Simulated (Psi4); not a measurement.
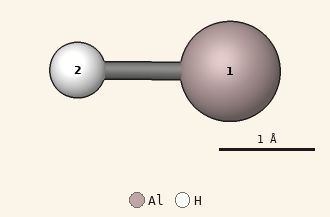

Fig. 1: The input geometry (ball-and-stick view, seen on its broad side; atoms are numbered from 1 in the order of the input). Sticks mark near contacts. Bond lengths as drawn: Al–H 1.61 Å.

**Single-point calculation of AlH**

System: AlH, SMILES [AlH].
Method: CASSCF/cc-pVDZ, RHF (Psi4 1.11).

The geometry comes from this level: GFN2-xTB.

### The program's output
```
Psi4 1.11 release

   => Loading Basis Set <=

    Name: CC-PVDZ
    Role: ORBITAL
    Keyword: BASIS

         ---------------------------------------------------------
                                   SCF
                              RHF Reference
                        1 Threads,   1525 MiB Core
         ---------------------------------------------------------

  ==> Geometry <==

    Molecular point group: c1
    Full point group: C_inf_v

    Geometry (in Angstrom), charge = 0, multiplicity = 1:

       Center              X                  Y                   Z               Mass
    ------------   -----------------  -----------------  -----------------  -----------------
         AL           0.000000000000     0.000000000000    -0.058096907103    26.981538530000
         H            0.000000000000     0.000000000000     1.555373092897     1.007825032230

  Running in c1 symmetry.

  Rotational constants: A = ************  B =      6.66524  C =      6.66524 [cm^-1]
  Rotational constants: A = ************  B = 199818.90827  C = 199818.90827 [MHz]
  Nuclear repulsion =    4.263670064339592

  Charge       = 0
  Multiplicity = 1
  Electrons    = 14
  Nalpha       = 7
  Nbeta        = 7

  ==> Algorithm <==

  SCF Algorithm Type is DF.
  DIIS enabled.
  MOM disabled.
  Fractional occupation disabled.
  Guess Type is SAD.
  Energy threshold   = 1.00e-08
  Density threshold  = 1.00e-08
  Integral threshold = 1.00e-12

  ==> Primary Basis <==

  Basis Set: CC-PVDZ
    Blend: CC-PVDZ
    Number of shells: 11
    Number of basis functions: 23
    Number of Cartesian functions: 24
    Spherical Harmonics?: true
    Max angular momentum: 2

   => Loading Basis Set <=

    Name: (CC-PVDZ AUX)
    Role: JKFIT
    Keyword: DF_BASIS_SCF

  ==> Integral Setup <==

  DFHelper Memory: AOs need 0.001 GiB; user supplied 1.118 GiB.
  SCF_SUBTYPE=INCORE selected. In-core MEM_DF algorithm will be used.
  Using in-core AOs.

  ==> MemDFJK: Density-Fitted J/K Matrices <==

    J tasked:                   Yes
    K tasked:                   Yes
    wK tasked:                   No
    Memory [MiB]:              1144
    Algorithm:                 Core
    Schwarz Cutoff:           1E-12
    Mask sparsity (%):       0.0000
    Fitting Condition:        1E-10

   => Auxiliary Basis Set <=

  Basis Set: (CC-PVDZ AUX)
    Blend: CC-PVDZ-JKFIT
    Number of shells: 45
    Number of basis functions: 135
    Number of Cartesian functions: 155
    Spherical Harmonics?: true
    Max angular momentum: 3

  Minimum eigenvalue in the overlap matrix is 4.1640620081E-02.
  Reciprocal condition number of the overlap matrix is 1.3695978682E-02.
    Using symmetric orthogonalization.

  ==> Pre-Iterations <==

  SCF Guess: Superposition of Atomic Densities via on-the-fly atomic UHF (no occupation information).

   -------------------------
    Irrep   Nso     Nmo
   -------------------------
     A         23      23
   -------------------------
    Total      23      23
   -------------------------

  ==> Iterations <==

                           Total Energy        Delta E     RMS |[F,P]|

   @DF-RHF iter SAD:  -241.91127835552939   -2.41911e+02   0.00000e+00
   @DF-RHF iter   1:  -242.45120411495810   -5.39926e-01   2.07443e-03 DIIS/ADIIS
   @DF-RHF iter   2:  -242.45338556281106   -2.18145e-03   4.10046e-04 DIIS/ADIIS
   @DF-RHF iter   3:  -242.45351150660130   -1.25944e-04   6.07269e-05 DIIS
   @DF-RHF iter   4:  -242.45351582448524   -4.31788e-06   8.25262e-06 DIIS
   @DF-RHF iter   5:  -242.45351591846367   -9.39784e-08   1.19642e-06 DIIS
   @DF-RHF iter   6:  -242.45351592024525   -1.78159e-09   1.20350e-07 DIIS
   @DF-RHF iter   7:  -242.45351592025810   -1.28466e-11   9.06699e-09 DIIS
  Energy and wave function converged.

  ==> Post-Iterations <==

    Orbital Energies [Eh]
    ---------------------

    Doubly Occupied:

       1A    -58.488700     2A     -4.899987     3A     -3.209443
       4A     -3.209443     5A     -3.207496     6A     -0.502271
       7A     -0.285793

    Virtual:

       8A      0.032441     9A      0.032441    10A      0.160177
      11A      0.277993    12A      0.368273    13A      0.369167
      14A      0.369167    15A      0.419847    16A      0.419847
      17A      0.423898    18A      0.423898    19A      0.550468
      20A      0.944243    21A      1.694079    22A      1.694079
      23A      2.060348

    Final Occupation by Irrep:
              A
    DOCC [     7 ]
    NA   [     7 ]
    NB   [     7 ]

  @DF-RHF Final Energy:  -242.45351592025810

   => Energetics <=

    Nuclear Repulsion Energy =              4.2636700643395917
    One-Electron Energy =                -345.8281052863723062
    Two-Electron Energy =                  99.1109193017746293
    Total Energy =                       -242.4535159202580985

Computation Completed

Properties will be evaluated at   0.000000,   0.000000,   0.000000 [a0]

Properties computed using the SCF density matrix

 Multipole Moments:

 ------------------------------------------------------------------------------------
     Multipole            Electronic (a.u.)      Nuclear  (a.u.)        Total (a.u.)
 ------------------------------------------------------------------------------------

 L = 1.  Multiply by 2.5417464519 to convert [e a0] to [Debye]
 Dipole X            :         -0.0000000            0.0000000           -0.0000000
 Dipole Y            :         -0.0000000            0.0000000           -0.0000000
 Dipole Z            :         -1.3694666            1.5119950            0.1425284
 Magnitude           :                                                    0.1425284

 ------------------------------------------------------------------------------------

	total time  =          0 seconds =       0.00 minutes
  Constructing Basis Sets for MCSCF...

   => Loading Basis Set <=

    Name: (CC-PVDZ AUX)
    Role: JKFIT
    Keyword: DF_BASIS_SCF

         ---------------------------------------------------------
                Multi-Configurational Self-Consistent Field
                            (a 'D E T C I' module)

         ---------------------------------------------------------

   ==> Parameters <==

    EX LEVEL       =        2      H0 BLOCKSIZE  =     1000
    VAL EX LEVEL   =        0      H0 GUESS SIZE =     1000
    H0COUPLINGSIZE =        0      H0 COUPLING   =       NO
    MAXITER        =       12      NUM PRINT     =       20
    NUM ROOTS      =        1      ICORE         =        1
    PRINT LVL      =        1      FCI           =      YES
    R CONV         = 1.00e-07      MIXED         =      YES
    E CONV         = 1.00e-06      MIXED4        =      YES
    R4S            =       NO      REPL OTF      =       NO
    DIAG METHOD    =      SEM      FOLLOW ROOT   =        0
    PRECONDITIONER = DAVIDSON      UPDATE        = DAVIDSON
    S              =   0.0000      Ms0           =      YES
    GUESS VECTOR   =  H0BLOCK      OPENTYPE      =     NONE
    COLLAPSE SIZE  =        1      HD AVG        = EVANGELISTI
    MAX NUM VECS   =       13      REF SYM       =     AUTO
    IOPEN        =       NO

    EX ALLOW       =  1  1
    STATE AVERAGE  =  0(1.00)

   ==> CI Orbital and Space information <==

   ------------------------------------
               Space    Total     A
   ------------------------------------
                 Nso       23    23
                 Nmo       23    23
               Ndocc        7     7
               Nsocc        0     0
   ------------------------------------
               MCSCF Spaces
   ------------------------------------
         Frozen DOCC        0     0
     Restricted DOCC        6     6
              Active        3     3
     Restricted UOCC       14    14
         Frozen UOCC        0     0
   ------------------------------------

   ==> Setting up CI strings <==

    There are 3 alpha and 3 beta strings
    The CI space requires 9 (9.00E+00) determinants and 1 blocks

   ==> Setting up DF-MCSCF integrals <==

  DFHelper Memory: AOs need 0.001 GiB; user supplied 1.192 GiB.
  SCF_SUBTYPE=INCORE selected. In-core MEM_DF algorithm will be used.
  Using in-core AOs.

  ==> MemDFJK: Density-Fitted J/K Matrices <==

    J tasked:                   Yes
    K tasked:                   Yes
    wK tasked:                   No
    Memory [MiB]:              1220
    Algorithm:                 Core
    Schwarz Cutoff:           1E-12
    Mask sparsity (%):       0.0000
    Fitting Condition:        1E-10

   => Auxiliary Basis Set <=

  Basis Set: (CC-PVDZ AUX)
    Blend: CC-PVDZ-JKFIT
    Number of shells: 45
    Number of basis functions: 135
    Number of Cartesian functions: 155
    Spherical Harmonics?: true
    Max angular momentum: 3

  DFHelper Memory: AOs need 0.001 GiB; user supplied 1.192 GiB.
  SCF_SUBTYPE=INCORE selected. In-core MEM_DF algorithm will be used.
  Using in-core AOs.

   ==> Starting DF-MCSCF iterations <==

           Iter         Total Energy       Delta E   Orb RMS    CI RMS  NCI NORB
   @DF-MCSCF  1:   -242.460190101361   -6.6742e-03  2.66e-03  4.16e-14    1    1  Initial CI
   @DF-MCSCF  2:   -242.481734897711   -2.1545e-02  3.10e-03  5.00e-16    2    1  TS
   @DF-MCSCF  3:   -242.483828971250   -2.0941e-03  1.28e-03  1.22e-15    1    1  TS
   @DF-MCSCF  4:   -242.484181246348   -3.5228e-04  6.24e-04  1.52e-15    1    1  TS, DIIS
   @DF-MCSCF  5:   -242.484252245118   -7.0999e-05  3.28e-04  2.09e-15    1    1  TS, DIIS
   @DF-MCSCF  6:   -242.484267490279   -1.5245e-05  1.52e-04  1.55e-15    2    1  TS, DIIS
   @DF-MCSCF  7:   -242.484272904370   -5.4141e-06  3.93e-05  6.32e-15    2    1  TS, DIIS
   @DF-MCSCF  8:   -242.484273211842   -3.0747e-07  1.33e-05  3.86e-15    1    1  TS, DIIS

          @DF-MCSCF has converged!

   @DF-MCSCF Final Energy: -242.484273211841639

   Computing CI Natural Orbitals

   ==> Starting CI iterations <==

    H0 Block Eigenvalue = -242.48427321

    Simultaneous Expansion Method (Block Davidson Method)
    Using 1 initial trial vectors

     Iter   Root       Total Energy       Delta E      C RMS

   @CI  0:     0   -242.484273211842   -1.0250E+00   7.3359E-15
    Warning: Norm of correction (root 0) is < 1.0E-13
   @CI  1:     0   -242.484273211842   0.0000E+00   2.1014E-15 c

   ==> Energetics <==

    SCF energy =         -242.453515920258099
    Total MCSCF energy = -242.484273211841639

   ==> MCSCF root 0 information <==

    MCSCF Root 0 energy =  -242.484273211841639

   Active Space Natural occupation numbers:

         A   1.869142         A   0.065429         A   0.065429

   The 9 most important determinants:

    *   1   -0.966732  (    0,    0)  7AX
    *   2    0.180871  (    1,    1)  8AX
    *   3    0.180871  (    2,    2)  9AX

Properties will be evaluated at   0.000000,   0.000000,   0.000000 [a0]

Properties computed using the CASSCF density matrix

 Multipole Moments:

 ------------------------------------------------------------------------------------
     Multipole            Electronic (a.u.)      Nuclear  (a.u.)        Total (a.u.)
 ------------------------------------------------------------------------------------

 L = 1.  Multiply by 2.5417464519 to convert [e a0] to [Debye]
 Dipole X            :         -0.0000000            0.0000000           -0.0000000
 Dipole Y            :         -0.0000000            0.0000000           -0.0000000
 Dipole Z            :         -1.5013373            1.5119950            0.0106577
 Magnitude           :                                                    0.0106577

 ------------------------------------------------------------------------------------

    Psi4 run time: 0:00:01.09
```

This output came from the following input.

### Input file (input.dat)
```
memory 1.6 GB

molecule m {
  0 1
  Al     0.000000     0.000000     0.000000
  H      0.000000     0.000000     1.613470
  symmetry c1
}

set basis cc-pVDZ
set puream true
set scf_type df
set restricted_docc [6]
set active [3]
set mcscf_type df
set mcscf_maxiter 80
set mcscf_r_convergence 0.0001
set mcscf_e_convergence 1e-06
set nat_orbs true

E, wfn = energy("casscf", return_wfn=True)
```

Launch command:
```bash
psi4 -n 1 input.dat output.dat
```

### Key numbers

| quantity | value |
| --- | --- |
| outcome | converged |
| total energy | −242.484273 hartree |
| SCF energy | −242.453516 hartree |
| CASSCF energy | −242.484273 hartree |
| correlation energy | −0.030757 hartree |
| basis functions | 23 |
| hardware | 1 thread of Intel Xeon (Sapphire Rapids), 16 GiB of memory available, shared host |
| wall time | 2.2 s |
| peak memory | 0.27 GiB |

### Remarks

The record of the run, not the program, notes: active space taken by orbital order; may be a local solution.
